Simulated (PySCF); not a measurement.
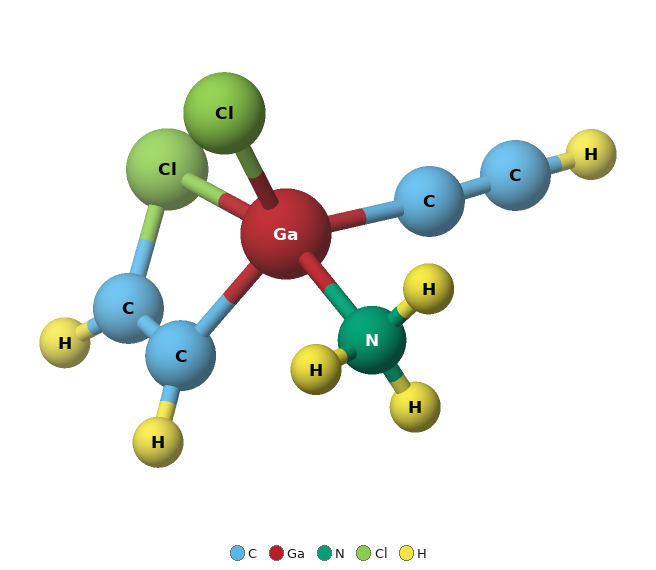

The computed structure is the end point of a GFN2-xTB optimisation. No frequency run is at hand to confirm it as a minimum. Level of theory: CAM-B3LYP/def2-SVPD, gas phase (PySCF 2.14.0). Excitations: vertical, linear response.

### Estimate the lowest vertical singlet excitation.

6.18 eV.

### What is the HOMO–LUMO gap?

9.04 eV.

### What is the HOMO energy (Kohn–Sham orbital)?

−8.78 eV.

### Give the dipole moment at this level.

5.07 D.

The geometry is semi-empirical. Around Ga such bond lengths and angles can be off by a tenth of an ångström or more and by several degrees, and values that hang on the shape move with them.

Cost: the TDDFT CAM-B3LYP/def2-SVPD run behind this (14 atoms in its input) needed 2.3 min (wall time) on one thread of Arm Neoverse N1, with a peak memory of 1.1 GiB. The host was shared with other jobs, which can slow a run.
